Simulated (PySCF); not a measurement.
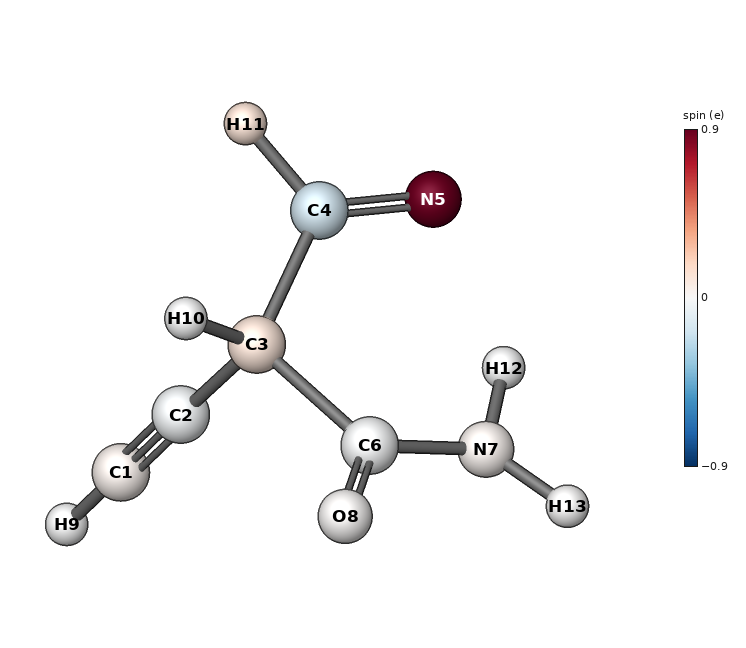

Atoms are coloured by their Mulliken spin populations. State: neutral, doublet. The computed structure is the end point of a GFN2-xTB optimisation. No frequency run is at hand to confirm it as a minimum. Properties computed with UKS B3LYP, pcH-1 on C H N O, non-relativistic (PySCF 2.14.0).

### Which atom carries the largest spin population?

N5 (0.89 e).

### Which atom has the lowest spin population?

C4 (−0.17 e); a negative value comes from spin polarisation.

Give the Mulliken spin populations atom by atom.

```json
{"atom": "C1", "value (e)": "0.04"}
{"atom": "C2", "value (e)": "−0.02"}
{"atom": "C3", "value (e)": "0.11"}
{"atom": "C4", "value (e)": "−0.17"}
{"atom": "N5", "value (e)": "0.89"}
{"atom": "C6", "value (e)": "−0.01"}
{"atom": "N7", "value (e)": "0.03"}
{"atom": "O8", "value (e)": "0.01"}
{"atom": "H9", "value (e)": "0.00"}
{"atom": "H10", "value (e)": "0.00"}
{"atom": "H11", "value (e)": "0.12"}
{"atom": "H12", "value (e)": "−0.01"}
{"atom": "H13", "value (e)": "0.00"}
```

Mulliken values depend strongly on the basis set.

The PySCF run behind this (13 atoms in its input) took 1.9 min (wall time) on one thread of Intel Xeon at 2.5 GHz, with a peak memory of 0.95 GiB. The host was shared with other jobs, which can slow a run.
